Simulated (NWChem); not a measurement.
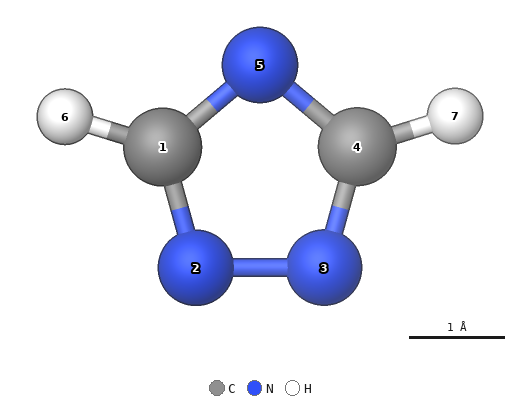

Fig. 1: The structure (ball-and-stick view, seen on its broad side; atoms are numbered from 1 in the order of the input).

# C2H2N3 (charge −1): energy and gradient calculation

System: C2H2N3, charge −1.
Method: HF/STO-3G, RHF (NWChem 7.3.0).

The geometry comes from this level: GFN2-xTB.

The program's output
```
E = -6450.653642 eV
forces (eV/A):
C     0.74433    1.18276    1.39040
N    -2.33821    0.65995   -0.19741
N    -1.73231   -0.90261   -1.45108
C     1.59455   -1.03806   -0.43822
N     1.76532    0.09775    0.70710
H    -0.01471   -0.01070   -0.01507
H    -0.01892    0.01085    0.00427
dipole (e A): [0.3781 0.022  0.1526]
```

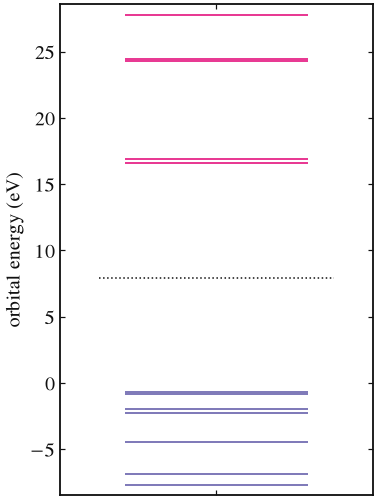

Fig. 2: Orbital energies near the frontier; the dotted line parts filled from empty levels, and levels within 0.02 eV of each other stand side by side. Highest filled −0.72 eV, lowest empty 16.61 eV, 17.33 eV apart.

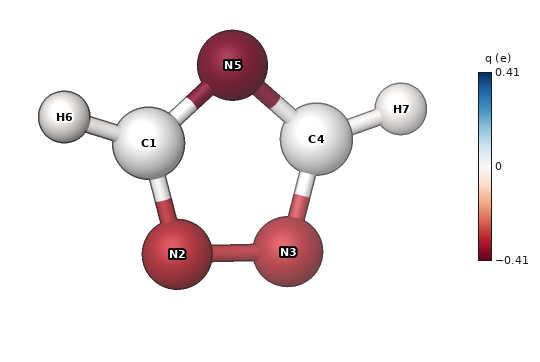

Fig. 3: Mulliken charges, as the colour of each atom (ball-and-stick view, seen at a tilt; atoms are numbered from 1 in the order of the input). By element: C 0.00, N −0.39 to −0.31 and H −0.01 e.

This output came from the following input.

Input file
```python
from ase.io import read
from ase.calculators.nwchem import NWChem

atoms = read('c2h2n3.xyz')

calc = NWChem(
    label='c2h2n3',
    theory='scf',
    memory='2200 mb',
    basis='STO-3G',
    basispar='spherical bse',
    charge=-1,
    scf={'nopen': '0', 'rhf': None, 'thresh': '1e-08', 'maxiter': '80'},
)
atoms.calc = calc

forces = atoms.get_forces()
e = atoms.get_potential_energy()
print(f"E = {e:.6f} eV")
print("forces (eV/A):")
for s, f in zip(atoms.symbols, forces):
    print(f"{s:2s} {f[0]:10.5f} {f[1]:10.5f} {f[2]:10.5f}")
print("dipole (e A):", atoms.get_dipole_moment().round(4))
```

File c2h2n3.xyz
```
7
C2H2N3 gradient
C     -0.158750     0.772120     0.678330
N     -1.236240     0.441790    -0.010240
N     -0.846240    -0.563390    -0.830520
C      0.433720    -0.756090    -0.567290
N      0.937320     0.054840     0.378610
H     -0.158380     1.556830     1.424340
H      1.028580    -1.506100    -1.073240
```

File c2h2n3.nwi
```
title "c2h2n3"

permanent_dir c2h2n3

scratch_dir c2h2n3

start c2h2n3

geometry units angstrom nocenter noautosym noautoz
  C  -1.5875000000000000e-01 7.7212000000000003e-01 6.7832999999999999e-01
  N  -1.2362400000000000e+00 4.4179000000000002e-01 -1.0240000000000001e-02
  N  -8.4623999999999999e-01 -5.6338999999999995e-01 -8.3052000000000004e-01
  C  4.3371999999999999e-01 -7.5609000000000004e-01 -5.6728999999999996e-01
  N  9.3732000000000004e-01 5.4840000000000000e-02 3.7861000000000000e-01
  H  -1.5837999999999999e-01 1.5568299999999999e+00 1.4243399999999999e+00
  H  1.0285800000000000e+00 -1.5061000000000000e+00 -1.0732400000000000e+00
end

charge -1

memory 2200 mb

basis spherical bse noprint
   * library STO-3G
end

scf
  nopen 0
  rhf
  thresh 1e-08
  maxiter 80
end

task scf gradient
```

Launch command:
```bash
export ASE_NWCHEM_COMMAND="nwchem PREFIX.nwi > PREFIX.nwo"
python run.py
```

Key numbers

```csv
quantity,value
outcome,converged
total energy,−237.057151 hartree
basis functions,27
largest force,2.438 eV/Å
HOMO,−0.72 eV
LUMO,16.61 eV
hardware,"1 thread of AMD EPYC (Zen 5), 16 GiB of memory available, shared host"
wall time,1.6 s
peak memory,0.099 GiB
```
